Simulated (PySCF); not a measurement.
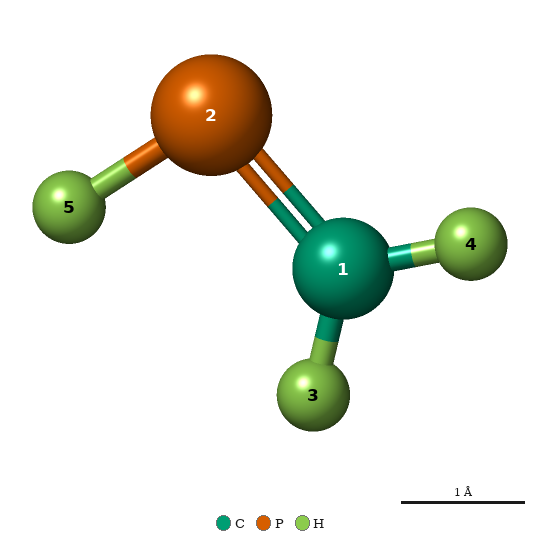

The atoms are numbered. Computed geometry: PBE0-D3(BJ)/def2-TZVP optimisation. No frequency run is at hand to confirm it as a minimum.

Estimate the angles P2–C1–H3, P2–C1–H4, H3–C1–H4, C1–P2–H5.

```csv
angle,degrees
P2–C1–H3,125.3
P2–C1–H4,119.1
H3–C1–H4,115.6
C1–P2–H5,97.5
```

Run time: the PBE0-D3(BJ)/def2-TZVP geometry optimisation behind this (5 atoms in its input) took 7.2 s of wall time on one thread of AMD EPYC 9R45, with a peak memory of 0.36 GiB. The host was shared with other jobs.
